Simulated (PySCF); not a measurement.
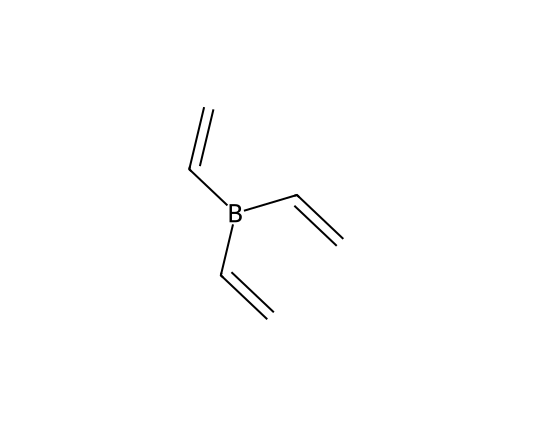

(Drawn from a calculation with PySCF.)

A structural formula.

### Write the SMILES.

C=CB(C=C)C=C

### Give the formula, hydrogens included.

C6H9B.

### An optimisation with PBE0-D3(BJ)/def2-SVP gave a structure of which point group?

C1. Other conformers may differ.

The PBE0-D3(BJ)/def2-SVP geometry optimisation behind this (16 atoms in its input) took 1.9 min of wall time on one thread (processor not recorded).
